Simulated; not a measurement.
# A field across 1T-MgBr₂ under 1T-ZnBr₂

1T-MgBr₂ under 1T-ZnBr₂ in a weak electric field along the normal (PBE-D3(BJ) in the unnamed code), with the atoms held in place. The curve is the change of the local field over that of the applied one, averaged over planes and then over 2.8 Å along z; ticks mark the 6 atomic layers.

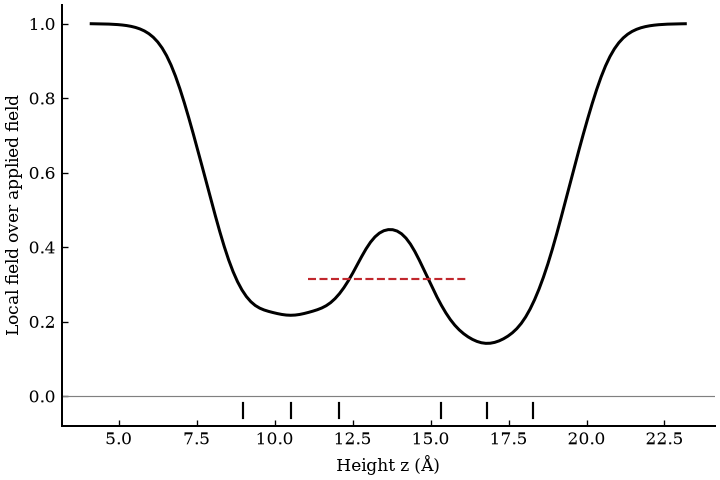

At the edges of the plot the field comes close to the applied one. In the middle it averages 0.32 of the applied field (dashed), whose inverse, about 3.2, is a rough figure for the permittivity of the interior across the layers, from the electrons alone since the atoms are held. It isn't uniform: in the inner half of that range it swings between 0.31 and 0.45, weakest within the layers, where the electrons are, and strongest in the gaps between them. Both sheets share one cell in the plane, so at least one of them is strained.

Unless a measurement is named, the values are calculated.

Wall times in the study that this comes from, which may hold more runs than are used here (unnamed code, PBE-D3(BJ), MgZnBr4, 6 atoms, k-mesh 18×18×1, cutoff 420 eV), all on 4 threads of Intel Xeon at 2.50GHz (Skylake/Cascade Lake), shared host:

| run | runs | wall time |
| --- | --- | --- |
| SCF, bands and DOS | 1 | 48 s |
| SCF and bands | 2 | 47 to 53 s each |
